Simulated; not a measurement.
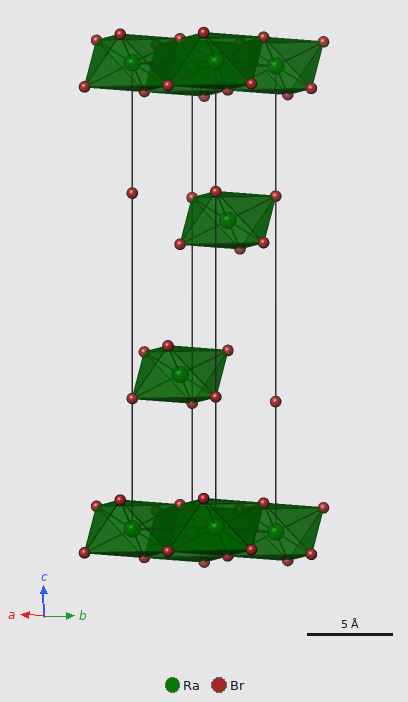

*The structure as given in the input (polyhedral view of the cell 3 times as large as that of the calculation, set on its symmetry axes, seen at an oblique angle; polyhedra are completed across the faces of the cell).*

**Run report: RaBr2, geometry relaxation (part 1 of 2)**

System: RaBr2 (R-3m, 3 atoms in the cell).
Method: DFT PBEsol, scalar-relativistic, plane waves, PAW, no spin polarisation.

The structure was built on a prototype by a generator; it need not be a known phase. It belongs to a series of runs on one base structure; here: volume × 1.040.

**Input file**
```yaml
crystal:
  lattice:
    - [2.5539377598, 1.4745166531, 9.2418091289]
    - [-2.5539377598, 1.4745166531, 9.2418091289]
    - [0.0, -2.9490333063, 9.2418091289]
  atoms:
    - { symbol: Ra, position: [0.0, 0.0, 0.0] }
    - { symbol: Br, position: [0.2795760143, 0.2795760143, 0.2795760143] }
    - { symbol: Br, position: [0.7204239857, 0.7204239857, 0.7204239857] }
basis:
  ecutwfc: 600
  ecutrho_ratio: 5
kpoints:
  mp_grid: { grid: [6, 6, 6] }
hamiltonian:
  xc: pbesol
scf:
  occupations: { method: gaussian, width: 0.05 }
output:
  forces: true
  stress: true
  eigenvalues: true
  write_density: true
  write_potential: true
  elf: true
  volumetric_format: npy
relax:
  f_tol: 0.01
  max_steps: 40
  cell: { stress_tol: 0.1, fix: [volume] }
```

Run as:
```bash
dft run input.yaml --threads 4 --pin off --max-ram 4096MiB --backend cpu --events-out ev --progress --plain --runs-dir out
```

**Log**
```
basis.fft_grid_basis auto: the FFT boxes are laid along the combinations [[1, -1, 0], [0, 1, 0], [0, -1, 1]] of the cell's own vectors, 5.108, 9.701 and 5.108 Å long. The dense box has 48×90×48 points. Along the cell's own vectors, as sized, it would have 90×90×90, 3.52 times as many. Of the 12 symmetry operations that the crystal satisfies within crystal.symmetry.tolerance (time reversal apart; of a slab, those that keep its plane) the dense box along the cell's own vectors carries 12, and the one as laid loses 8 of those. basis.fft_grid_basis: typed keeps the cell's own vectors: state it where this run's energies or levels are differenced outside the engine with another run's, or held beside a run that keeps those vectors. Those combinations have planes normal to reciprocal vector 3, as the cell's own vectors have. Each planar average written beside output.write_density, output.write_potential has a row for each plane of the box: 48. The volumetric files lie along those combinations, not along the cell's own vectors: a cube or XSF file states them, and fields.json those of NumPy files.
Engine: dft, x86_64-unknown-linux-gnu
Pseudopotentials: kind: paw
Pseudopotential: Ra, paw, valence charge 20, recommended cutoff 540 eV (normal), Ra.paw
Pseudopotential: Br, paw, valence charge 7, recommended cutoff 420 eV (normal), Br.paw
Functional definition: PBEsol
  exchange = pbesol_x
  correlation = pbesol_c
Crystal: 3 atoms, lattice volume = 208.818 Å³
Basis set: ecut = 600 eV, 6967 PW (Γ), FFT grids on a1−a2, a2, −a2+a3, exchange–correlation on 96×180×96 points (8 copies of the dense FFT grid, shifted against one another)
Bands: 21, of which v1, the nominal top of the filled ones, is band 17 counted from 1 (16 counted from 0)
Symmetry: 12 space group operations
Space group: R-3m (ITA 166), of the structure as read, at distance tolerance 5.9e-5 Å
k-points: 32 of 216
Non-local potential: Ra, projectors of the file, l = 0: 3, l = 1: 3, l = 2: 3, l = 3: 3
Non-local potential: Br, projectors of the file, l = 0: 2, l = 1: 2, l = 2: 2
PAW form: soft (Blöchl's): semilocal exchange-correlation on the pseudo side does not see the compensation charge
PAW frozen core: Ra, regenerated for the run's functional, and the local potential with it (the file was generated under x = pbe(κ = 0.804, μ = 0.2195149727645171), c = pbe(β = 0.06672455060314922))
PAW frozen core: Br, regenerated for the run's functional, and the local potential with it (the file was generated under x = pbe(κ = 0.804, μ = 0.2195149727645171), c = pbe(β = 0.06672455060314922))
PAW one-centre angular grid: Ra, 590 points (default); XC on 64 Gauss nodes
PAW one-centre angular grid: Br, 110 points (default); XC on 64 Gauss nodes
Initial density: superposition of atomic densities (chi_scale 0.1, normalization cell, long waves kept (reshape's long-wave potential 0.19 eV rms))
Initial wavefunctions: pseudopotential atomic-orbital guess
Functional: x = pbesol(κ = 0.804, μ = 0.12345679012345678), c = pbesol(β = 0.046)
SCF iter   1: F=—  HF=-20667.281854 eV  |F-HF|=—  |Δ(HF+E_count)|=         —  Δρ=3.37e-2  dr2=7.56e0  ethr=3.10e-3  ⟨swp⟩=12.8  Hψ=5380  notcnv=0
preconditioner: auto → Resta (q_TF=auto, 2.016 Å⁻¹)  ε∞=2.3  [insulator: Δε(μ)=3.541 eV  Ē_g=10.700 eV  σ=0.050 eV  W_gap=1.00  n_scr=28 (ndim 8)  ℏωp=12.1 eV  f_vac=0.368  D(μ)=0.00/eV (n_scr^D=0)  ε∞_Penn≈2.3]
SCF iter   2: F=—  HF=-20664.748551 eV  |F-HF|=—  |Δ(HF+E_count)|=    2.53e0  Δρ=9.93e-3  dr2=6.04e-1  ethr=3.10e-3  ⟨swp⟩=4.9  Hψ=2308  notcnv=0
SCF iter   3: F=—  HF=-20664.518827 eV  |F-HF|=—  |Δ(HF+E_count)|=   2.30e-1  Δρ=4.26e-3  dr2=8.54e-2  ethr=1.78e-3  ⟨swp⟩=5.1  Hψ=1413  notcnv=0
SCF iter   4: F=—  HF=-20664.505492 eV  |F-HF|=—  |Δ(HF+E_count)|=   1.33e-2  Δρ=1.09e-3  dr2=3.92e-3  ethr=2.51e-4  ⟨swp⟩=5.7  Hψ=1611  notcnv=0  defer=2
SCF iter   5: F=—  HF=-20664.508499 eV  |F-HF|=—  |Δ(HF+E_count)|=   3.01e-3  Δρ=2.82e-4  dr2=2.88e-4  ethr=1.15e-5  ⟨swp⟩=2.1  Hψ=1044  notcnv=0  defer=1
SCF iter   6: F=—  HF=-20664.508794 eV  |F-HF|=—  |Δ(HF+E_count)|=   2.95e-4  Δρ=5.57e-5  dr2=9.36e-6  ethr=8.48e-7  ⟨swp⟩=2.3  Hψ=1229  notcnv=0  defer=1
SCF iter   7: F=—  HF=-20664.508778 eV  |F-HF|=—  |Δ(HF+E_count)|=   1.58e-5  Δρ=8.71e-6  dr2=3.18e-7  ethr=2.75e-8  ⟨swp⟩=2.2  Hψ=1037  notcnv=0  defer=1
SCF iter   8: F=-20664.508778 eV  HF=-20664.508778 eV  |F-HF|=5.75e-8  |Δ(HF+E_count)|=   2.14e-7  Δρ=2.84e-6  dr2=3.77e-8  ethr=2.94e-10  ⟨swp⟩=17.3  Hψ=7467  notcnv=0
SCF 1 converged in 8 iterations: F = -20664.508778 eV  dr2 = 3.77e-8
  greatest PAW one-centre occupation: 0.994 electrons in one spin orbital (limit 2), on the Ra atom at site 0 (counted from 0), in its partial waves of l = 2
relax step   1: F+E_penalty+E_count = -20664.50877812 eV  Δ(F+E_penalty+E_count) = +0.000e0 eV  max|allowed force component| = 6.057e-2 eV/Å  Δτ_max = 0.0000 Å  P = -0.303 GPa  Ω = 208.818 Å³  fix = [volume]  reactions: volume -0.303 GPa  (8 SCF iters, dr2 threshold 1.00e-7 eV, accepted)
Basis set: ecut = 600 eV, 6991 PW (Γ), FFT grids on a1−a2, a2, −a2+a3, exchange–correlation on 96×180×96 points (8 copies of the dense FFT grid, shifted against one another)
Initial density: handed on by an earlier stage of this run
Initial wavefunctions: those handed on with the density
iter 1 solved again at ethr=1.36e-6 eV; its pass at ethr=3.10e-3 eV (dr2=4.64e-4 eV) is discarded
SCF iter   1: F=—  HF=-20664.511703 eV  |F-HF|=—  |Δ(HF+E_count)|=         —  Δρ=3.81e-4  dr2=4.33e-4  ethr=1.36e-6  ⟨swp⟩=3.0  Hψ=5340  notcnv=0
preconditioner: auto → Resta (q_TF=auto, 2.016 Å⁻¹)  ε∞=2.1  [insulator: Δε(μ)=4.585 eV  Ē_g=11.257 eV  σ=0.050 eV  W_gap=1.00  n_scr=28 (ndim 8)  ℏωp=12.1 eV  f_vac=0.436  D(μ)=0.00/eV (n_scr^D=0)  ε∞_Penn≈2.1  vacuum switching on, ρ_ref=9.2e-3 e/Å³]
SCF iter   2: F=—  HF=-20664.511577 eV  |F-HF|=—  |Δ(HF+E_count)|=   1.27e-4  Δρ=1.51e-4  dr2=4.73e-5  ethr=1.27e-6  ⟨swp⟩=2.0  Hψ=864  notcnv=0
SCF iter   3: F=—  HF=-20664.511551 eV  |F-HF|=—  |Δ(HF+E_count)|=   2.57e-5  Δρ=4.22e-5  dr2=3.06e-6  ethr=1.39e-7  ⟨swp⟩=2.0  Hψ=915  notcnv=0
SCF iter   4: F=-20664.511552 eV  HF=-20664.511552 eV  |F-HF|=1.05e-8  |Δ(HF+E_count)|=   1.14e-6  Δρ=5.57e-6  dr2=6.96e-8  ethr=6.74e-10  ⟨swp⟩=11.4  Hψ=6086  notcnv=0
SCF 2 converged in 4 iterations: F = -20664.511552 eV  dr2 = 6.96e-8
relax step   2: F+E_penalty+E_count = -20664.51155199 eV  Δ(F+E_penalty+E_count) = -2.774e-3 eV  max|allowed force component| = 1.309e-2 eV/Å  Δτ_max = 0.0221 Å  P = -0.149 GPa  Ω = 208.818 Å³  energy of the carried Pulay correction = +2.564e-19 eV  fix = [volume]  reactions: volume -0.149 GPa  (4 SCF iters, dr2 threshold 2.29e-7 eV, accepted)
Basis set: ecut = 600 eV, 6997 PW (Γ), FFT grids on a1−a2, a2, −a2+a3, exchange–correlation on 96×180×96 points (8 copies of the dense FFT grid, shifted against one another)
iter 1 solved again at ethr=4.45e-7 eV; its pass at ethr=3.10e-3 eV (dr2=1.51e-4 eV) is discarded
SCF iter   1: F=—  HF=-20664.512540 eV  |F-HF|=—  |Δ(HF+E_count)|=         —  Δρ=2.16e-4  dr2=1.33e-4  ethr=4.45e-7  ⟨swp⟩=3.2  Hψ=5359  notcnv=0
preconditioner: auto → Resta (q_TF=auto, 2.016 Å⁻¹)  ε∞=2.1  [insulator: Δε(μ)=4.609 eV  Ē_g=11.271 eV  σ=0.050 eV  W_gap=1.00  n_scr=28 (ndim 8)  ℏωp=12.1 eV  f_vac=0.438  D(μ)=0.00/eV (n_scr^D=0)  ε∞_Penn≈2.1  vacuum switching on, ρ_ref=9.2e-3 e/Å³]
SCF iter   2: F=—  HF=-20664.512514 eV  |F-HF|=—  |Δ(HF+E_count)|=   2.56e-5  Δρ=9.84e-5  dr2=2.25e-5  ethr=3.90e-7  ⟨swp⟩=2.0  Hψ=864  notcnv=0
SCF iter   3: F=—  HF=-20664.512497 eV  |F-HF|=—  |Δ(HF+E_count)|=   1.78e-5  Δρ=2.17e-5  dr2=9.19e-7  ethr=6.61e-8  ⟨swp⟩=2.0  Hψ=960  notcnv=0
SCF iter   4: F=—  HF=-20664.512498 eV  |F-HF|=—  |Δ(HF+E_count)|=   1.34e-6  Δρ=3.76e-6  dr2=3.60e-8  ethr=2.70e-9  ⟨swp⟩=2.1  Hψ=1024  notcnv=0
SCF iter   5: F=-20664.512498 eV  HF=-20664.512498 eV  |F-HF|=1.54e-9  |Δ(HF+E_count)|=   6.78e-8  Δρ=1.07e-6  dr2=4.11e-9  ethr=8.56e-11  ⟨swp⟩=12.0  Hψ=5409  notcnv=0
SCF 3 converged in 5 iterations: F = -20664.512498 eV  dr2 = 4.11e-9
relax step   3: F+E_penalty+E_count = -20664.51249808 eV  Δ(F+E_penalty+E_count) = -9.461e-4 eV  max|allowed force component| = 1.370e-2 eV/Å  Δτ_max = 0.0109 Å  P = -0.041 GPa  Ω = 208.818 Å³  energy of the carried Pulay correction = +5.127e-19 eV  fix = [volume]  reactions: volume -0.041 GPa  (5 SCF iters, dr2 threshold 2.91e-8 eV, accepted)
Basis set: ecut = 600 eV, 6949 PW (Γ), FFT grids on a1−a2, a2, −a2+a3, exchange–correlation on 96×180×96 points (8 copies of the dense FFT grid, shifted against one another)
iter 1 solved again at ethr=2.82e-7 eV; its pass at ethr=3.10e-3 eV (dr2=9.59e-5 eV) is discarded
SCF iter   1: F=—  HF=-20664.512943 eV  |F-HF|=—  |Δ(HF+E_count)|=         —  Δρ=1.41e-4  dr2=4.59e-5  ethr=2.82e-7  ⟨swp⟩=3.1  Hψ=5209  notcnv=0
preconditioner: auto → Resta (q_TF=auto, 2.016 Å⁻¹)  ε∞=2.1  [insulator: Δε(μ)=4.621 eV  Ē_g=11.276 eV  σ=0.050 eV  W_gap=1.00  n_scr=30 (ndim 8)  ℏωp=12.1 eV  f_vac=0.438  D(μ)=0.00/eV (n_scr^D=0)  ε∞_Penn≈2.1  vacuum switching on, ρ_ref=9.2e-3 e/Å³]
SCF iter   2: F=—  HF=-20664.512942 eV  |F-HF|=—  |Δ(HF+E_count)|=   1.10e-6  Δρ=6.45e-5  dr2=8.58e-6  ethr=1.35e-7  ⟨swp⟩=2.0  Hψ=864  notcnv=0
SCF iter   3: F=—  HF=-20664.512930 eV  |F-HF|=—  |Δ(HF+E_count)|=   1.15e-5  Δρ=1.75e-5  dr2=7.80e-7  ethr=2.52e-8  ⟨swp⟩=2.0  Hψ=912  notcnv=0
SCF iter   4: F=—  HF=-20664.512931 eV  |F-HF|=—  |Δ(HF+E_count)|=   9.01e-7  Δρ=2.53e-6  dr2=1.76e-8  ethr=2.29e-9  ⟨swp⟩=2.1  Hψ=959  notcnv=0
SCF iter   5: F=-20664.512931 eV  HF=-20664.512931 eV  |F-HF|=3.89e-10  |Δ(HF+E_count)|=   2.84e-8  Δρ=6.08e-7  dr2=9.00e-10  ethr=3.45e-11  ⟨swp⟩=11.1  Hψ=5091  notcnv=0
SCF 4 converged in 5 iterations: F = -20664.512931 eV  dr2 = 9.00e-10
relax step   4: F+E_penalty+E_count = -20664.51293116 eV  Δ(F+E_penalty+E_count) = -4.331e-4 eV  max|allowed force component| = 8.778e-3 eV/Å  Δτ_max = 0.0036 Å  P = -0.032 GPa  Ω = 208.818 Å³  fix = [volume]  reactions: volume -0.032 GPa  (5 SCF iters, dr2 threshold 1.17e-8 eV, accepted)
Basis set: ecut = 600 eV, 6961 PW (Γ), FFT grids on a1−a2, a2, −a2+a3, exchange–correlation on 96×180×96 points (8 copies of the dense FFT grid, shifted against one another)
iter 1 solved again at ethr=5.44e-7 eV; its pass at ethr=3.10e-3 eV (dr2=1.85e-4 eV) is discarded
SCF iter   1: F=—  HF=-20664.513288 eV  |F-HF|=—  |Δ(HF+E_count)|=         —  Δρ=2.78e-4  dr2=1.79e-4  ethr=5.44e-7  ⟨swp⟩=3.0  Hψ=5620  notcnv=0
preconditioner: auto → Resta (q_TF=auto, 2.016 Å⁻¹)  ε∞=2.1  [insulator: Δε(μ)=4.640 eV  Ē_g=11.281 eV  σ=0.050 eV  W_gap=1.00  n_scr=30 (ndim 8)  ℏωp=12.1 eV  f_vac=0.438  D(μ)=0.00/eV (n_scr^D=0)  ε∞_Penn≈2.1  vacuum switching on, ρ_ref=9.2e-3 e/Å³]
SCF iter   2: F=—  HF=-20664.513282 eV  |F-HF|=—  |Δ(HF+E_count)|=   6.18e-6  Δρ=1.28e-4  dr2=3.36e-5  ethr=5.27e-7  ⟨swp⟩=2.0  Hψ=864  notcnv=0
SCF iter   3: F=—  HF=-20664.513298 eV  |F-HF|=—  |Δ(HF+E_count)|=   1.54e-5  Δρ=3.49e-5  dr2=3.09e-6  ethr=9.88e-8  ⟨swp⟩=2.0  Hψ=923  notcnv=0
SCF iter   4: F=—  HF=-20664.513273 eV  |F-HF|=—  |Δ(HF+E_count)|=   2.42e-5  Δρ=5.10e-6  dr2=7.17e-8  ethr=9.10e-9  ⟨swp⟩=2.1  Hψ=965  notcnv=0
SCF iter   5: F=—  HF=-20664.513273 eV  |F-HF|=—  |Δ(HF+E_count)|=   1.05e-7  Δρ=1.19e-6  dr2=3.48e-9  ethr=2.11e-10  ⟨swp⟩=2.1  Hψ=1064  notcnv=0
SCF iter   6: F=-20664.513273 eV  HF=-20664.513273 eV  |F-HF|=1.82e-10  |Δ(HF+E_count)|=   2.80e-9  Δρ=2.49e-7  dr2=1.09e-10  ethr=1.00e-12  ⟨swp⟩=7.4  Hψ=4716  notcnv=0
SCF 5 converged in 6 iterations: F = -20664.513273 eV  dr2 = 1.09e-10
relax step   5: F+E_penalty+E_count = -20664.51327349 eV  Δ(F+E_penalty+E_count) = -3.423e-4 eV  max|allowed force component| = 6.921e-4 eV/Å  Δτ_max = 0.0068 Å  P = -0.011 GPa  Ω = 208.818 Å³  energy of the carried Pulay correction = +5.127e-19 eV  fix = [volume]  reactions: volume -0.011 GPa  (6 SCF iters, accepted)
Initial wavefunctions: pseudopotential atomic-orbital guess (no wavefunctions were taken with the density)
iter 1 solved again at ethr=3.05e-6 eV; its pass at ethr=3.10e-3 eV (dr2=1.04e-3 eV) is discarded
SCF iter   1: F=—  HF=-20664.513222 eV  |F-HF|=—  |Δ(HF+E_count)|=         —  Δρ=1.00e-5  dr2=9.95e-9  ethr=3.05e-6  ⟨swp⟩=3.8  Hψ=6548  notcnv=0
eigensolver tolerance schedule: the retry pair's looser diagonalisation over-reported the residual by 104379.12 of it (diagonalisation noise at an unbounded share of the residual, at the tolerance the schedule requests for it); recorded, not acted on — ethr = c·dr2/N_el stays at c = 1.0e-1
preconditioner: auto → Resta (q_TF=auto, 2.016 Å⁻¹)  ε∞=2.1  [insulator: Δε(μ)=4.637 eV  Ē_g=11.280 eV  σ=0.050 eV  W_gap=1.00  n_scr=30 (ndim 8)  ℏωp=12.1 eV  f_vac=0.437  D(μ)=0.00/eV (n_scr^D=0)  ε∞_Penn≈2.1  vacuum switching on, ρ_ref=9.2e-3 e/Å³]
SCF iter   2: F=—  HF=-20664.513266 eV  |F-HF|=—  |Δ(HF+E_count)|=   4.35e-5  Δρ=5.04e-6  dr2=2.80e-9  ethr=2.93e-11  ⟨swp⟩=4.8  Hψ=2341  notcnv=0
SCF iter   3: F=—  HF=-20664.513270 eV  |F-HF|=—  |Δ(HF+E_count)|=   4.14e-6  Δρ=2.92e-6  dr2=9.49e-10  ethr=8.22e-12  ⟨swp⟩=3.0  Hψ=1212  notcnv=0
SCF iter   4: F=-20664.513272 eV  HF=-20664.513272 eV  |F-HF|=7.68e-9  |Δ(HF+E_count)|=   2.60e-6  Δρ=2.56e-7  dr2=1.47e-11  ethr=1.00e-12  ⟨swp⟩=9.1  Hψ=5348  notcnv=0
SCF 6 converged in 4 iterations: F = -20664.513272 eV  dr2 = 1.47e-11
relax step   6: F+E_penalty+E_count = -20664.51327233 eV  Δ(F+E_penalty+E_count) = +1.155e-6 eV  max|allowed force component| = 6.893e-4 eV/Å  Δτ_max = 0.0000 Å  P = -0.011 GPa  Ω = 208.818 Å³  fix = [volume]  reactions: volume -0.011 GPa  stress off target by 2.10e-4 GPa on what of the cell is left free  SCF on the basis re-selected at this cell (its energy is not comparable with the rows above)  (4 SCF iters)
```

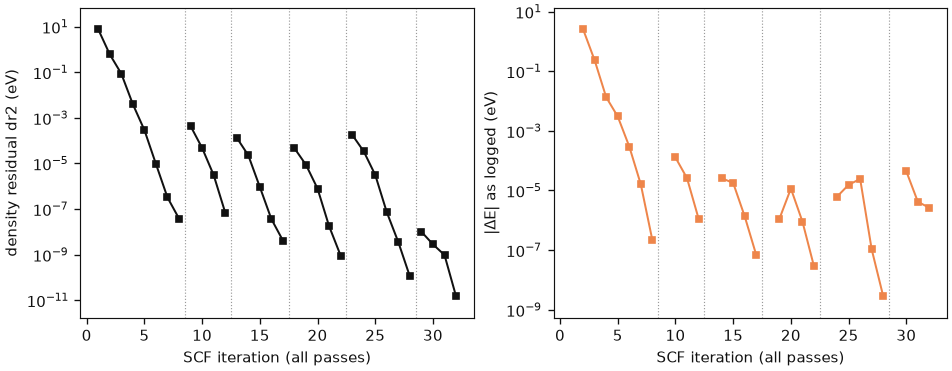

*Convergence of the self-consistent field: density residual dr2 and size of the energy change against the SCF iteration. The dotted lines part the SCF passes of the relaxation: geometry steps, rejected trials and re-solves on a re-selected basis.*

The 6 passes take 4 to 8 iterations each, 32 in all.
